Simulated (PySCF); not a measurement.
**Geometry relaxation of C2H3N3**

System: C2H3N3.
Method: PBE0-D3(BJ)/def2-SVP geometry optimisation, gas phase (PySCF 2.14.0).

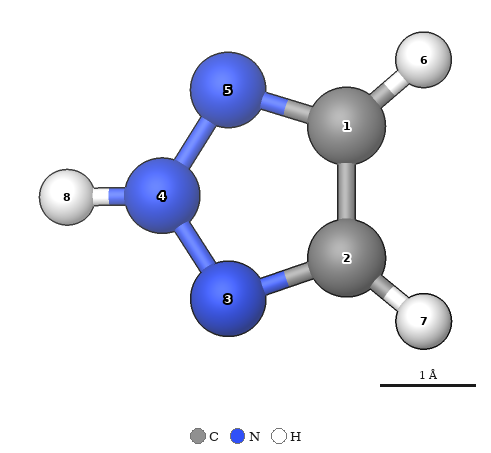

*The structure as given in the input (ball-and-stick view, seen on its broad side; atoms are numbered from 1 in the order of the input).*

### The input
```
{"job": {"xc": "PBE0", "basis": "def2-SVP", "d3": "d3bj", "grid": 1, "kind": "geom"}, "charge": 0, "multiplicity": 1}
C     -0.771491    -0.591638     0.250453
C     -0.668472     0.727633    -0.211250
N      0.613403     0.998824    -0.390955
N      1.229287    -0.108828    -0.050639
N      0.450210    -1.089746     0.339989
H     -1.636142    -1.166355     0.507046
H     -1.431913     1.450044    -0.408815
H      2.233232    -0.201109    -0.084959
```

The first line tells a small driver script what to run in PySCF; the rest is the geometry in Å.

Command:
```bash
OMP_NUM_THREADS=1 python <driver script> task.json out
```

### The program's output
```
step   0  E = -241.78843281  max force = 0.017835
step   1  E = -241.78933882  max force = 0.006426
step   2  E = -241.78936830  max force = 0.000640
step   3  E = -241.78936879  max force = 0.000076
optimisation converged
```

### Trajectory as extended XYZ (Å, eV, eV/Å), 4 frames, from step=0 to step=3
```
8
Properties=species:S:1:pos:R:3:forces:R:3 step=0 energy=-6579.39838
C    -0.7715   -0.5916    0.2505    0.4374   0.3209  -0.1383
C    -0.6685    0.7276   -0.2112    0.3823  -0.3926   0.1100
N     0.6134    0.9988   -0.3910    0.4978   0.4901  -0.2008
N     1.2293   -0.1088   -0.0506   -0.9171   0.0751   0.0357
N     0.4502   -1.0897    0.3400    0.4067  -0.5764   0.1690
H    -1.6361   -1.1664    0.5071   -0.5396  -0.4288   0.1841
H    -1.4319    1.4500   -0.4088   -0.4648   0.5199  -0.1477
H     2.2332   -0.2011   -0.0850    0.1973  -0.0082  -0.0120
8
Properties=species:S:1:pos:R:3:forces:R:3 step=1 energy=-6579.42303
C    -0.7664   -0.5925    0.2547   -0.1430  -0.1067   0.0453
C    -0.6628    0.7309   -0.2058   -0.1242   0.1292  -0.0379
N     0.6232    1.0066   -0.3960   -0.0498  -0.0036   0.0010
N     1.2184   -0.1111   -0.0586    0.3305  -0.0239  -0.0080
N     0.4580   -1.1021    0.3377   -0.0460   0.0097  -0.0046
H    -1.6436   -1.1818    0.5211    0.0595   0.0457  -0.0177
H    -1.4359    1.4732   -0.4036    0.0518  -0.0538   0.0188
H     2.2286   -0.2043   -0.1005   -0.0788   0.0034   0.0031
8
Properties=species:S:1:pos:R:3:forces:R:3 step=2 energy=-6579.42384
C    -0.7678   -0.5928    0.2566   -0.0038  -0.0035   0.0000
C    -0.6643    0.7328   -0.2031   -0.0036   0.0032  -0.0032
N     0.6219    1.0063   -0.3965    0.0060  -0.0083   0.0014
N     1.2214   -0.1124   -0.0623   -0.0329   0.0035   0.0052
N     0.4570   -1.1025    0.3347    0.0067   0.0064  -0.0052
H    -1.6431   -1.1809    0.5246    0.0104   0.0067  -0.0015
H    -1.4356    1.4753   -0.3971    0.0092  -0.0074   0.0048
H     2.2293   -0.2069   -0.1074    0.0080  -0.0007  -0.0017
8
Properties=species:S:1:pos:R:3:forces:R:3 step=3 energy=-6579.42385
C    -0.7675   -0.5922    0.2586    0.0034   0.0020  -0.0023
C    -0.6641    0.7339   -0.1994    0.0028  -0.0039  -0.0011
N     0.6216    1.0061   -0.3972   -0.0007   0.0007  -0.0014
N     1.2207   -0.1138   -0.0671   -0.0014   0.0013   0.0037
N     0.4569   -1.1035    0.3313   -0.0010  -0.0013  -0.0022
H    -1.6422   -1.1795    0.5289   -0.0016  -0.0011   0.0021
H    -1.4349    1.4774   -0.3893   -0.0015   0.0027   0.0022
H     2.2284   -0.2094   -0.1162    0.0001  -0.0003  -0.0010
```

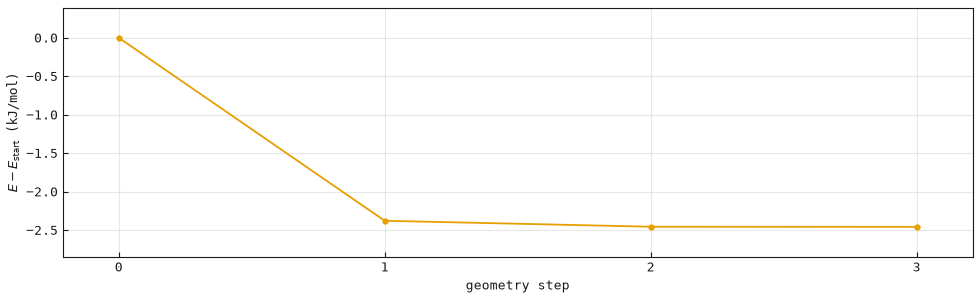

*Progress of the relaxation, step by step (steps are counted from 0).*

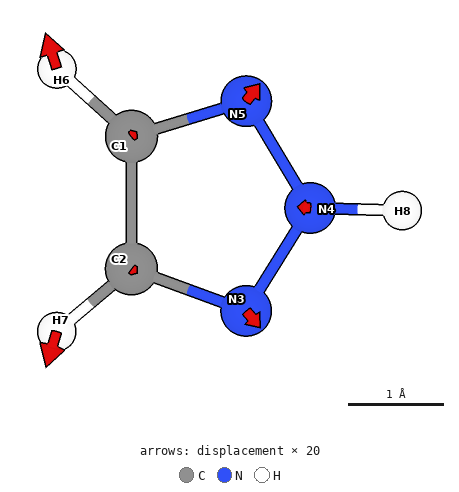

*The starting structure with the displacements as red arrows, magnified 20 times (ball-and-stick view, seen at an oblique angle). The two geometries are laid on each other by the best rigid fit.*

The energy falls by 2.46 kJ/mol in 3 geometry steps. Largest force component: 0.92 eV/Å at the start, 0.0039 eV/Å at the end. The largest moves after the best rigid fit, 0.021 Å, are those of H6 and H7. By element the largest moves are H 0.021 Å, N 0.013 Å, C 0.004 Å. Distances before and after: C1–H6 1.069 → 1.088 Å, C1–N5 1.322 → 1.329 Å, C1–C2 1.402 → 1.407 Å, N4–H8 1.009 → 1.013 Å. (Atoms are counted from 1 in the order of the input.)

### Summary

- outcome: converged
- total energy: −241.789369 hartree
- dipole moment: 0.06 D
- point group: C2v
- hardware: 1 CPU thread, shared host
- wall time: 12 s
- peak memory: 0.36 GiB

Hardware used: one thread of Arm Neoverse N1. The machine was shared with other jobs.
